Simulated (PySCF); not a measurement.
## Electronic structure of H11O3PSi4 in real space

```xyz
19

Si    2.5545   -0.6467   -0.3999
O     1.1659   -0.2570   -1.2245
Si   -0.4514   -0.0031   -1.0415
O    -0.6786    1.3964   -0.2019
Si   -0.3008    2.2370    1.1796
O    -1.1162   -1.2459   -0.1881
Si   -1.1606   -1.9811    1.3008
P    -1.3900    0.0346   -3.0649
H     2.5988   -2.1135   -0.1280
H     2.5954    0.0911    0.9006
H     3.7249   -0.2554   -1.2328
H     1.0083    2.9341    1.0149
H    -0.2093    1.2957    2.3384
H    -1.3736    3.2380    1.4337
H    -2.1084   -1.2603    2.2006
H     0.2026   -1.9650    1.9163
H    -1.6094   -3.3894    1.1229
H    -0.8583    1.3298   -3.3505
H    -2.6148    0.5583   -2.5476
```

Geometry: PBE0-D3(BJ)/def2-SVP.

Theory: PBE0/pcSseg-1, SCF density, gas phase, non-relativistic in PySCF.

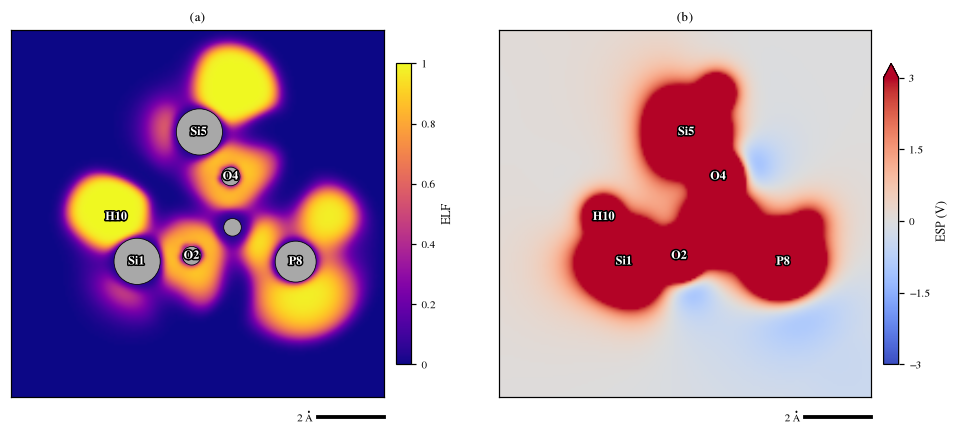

Figure 1. (a) ELF; (b) electrostatic potential on the plane of atoms O2, Si1 and H10. Grey discs cover the atomic cores in the ELF map.

Question: Describe what can be read from this map.

Answer: The section cuts through Si, O, P and H sites. Si–O (1.66 Å): the ELF peaks at about 0.85 between the atoms; a shared but strongly polarised pair. Si–H (1.50 Å): the ELF climbs to about 1 towards the hydrogen, as it does in any bond to H. The ELF also peaks beside P8, O2 and O4, away from the bonds: lone-pair regions. In this plane, outside the dense part of the molecule, the potential is most negative (−1.0 V) near O4.

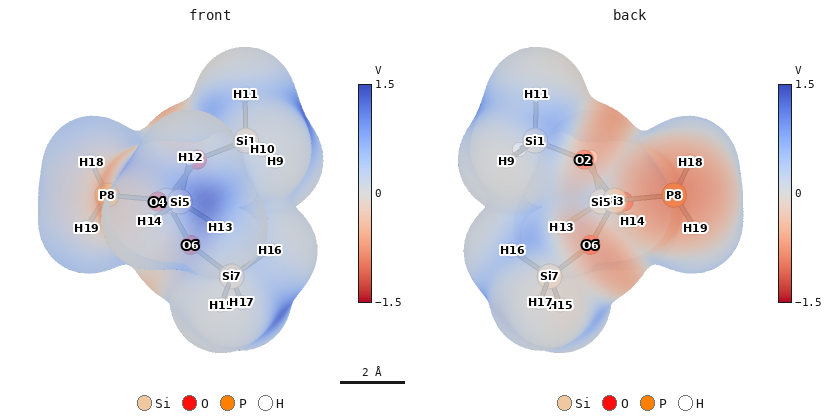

Figure 2. The molecular electrostatic potential painted on the density surface at 0.001 e/bohr³, seen from the front and from behind; red is negative and blue positive.

Question: Which sites attract a positive test charge, and which a negative one?

Answer: A positive charge is drawn to the negative regions and a negative charge to the positive ones. The most negative region (about −0.9 V) lies over P8, the most positive (about +1.2 V) over Si1, Si5 and Si7.

Question: How polar is the molecule by this calculation?

Answer: Its dipole moment is 1.86 D.

Cost: the PBE0/pcSseg-1 NMR shielding run behind this (19 atoms in its input) took 46 s on one thread of Intel Xeon 6975P-C, with a peak memory of 1.5 GiB. The host was shared with other jobs.
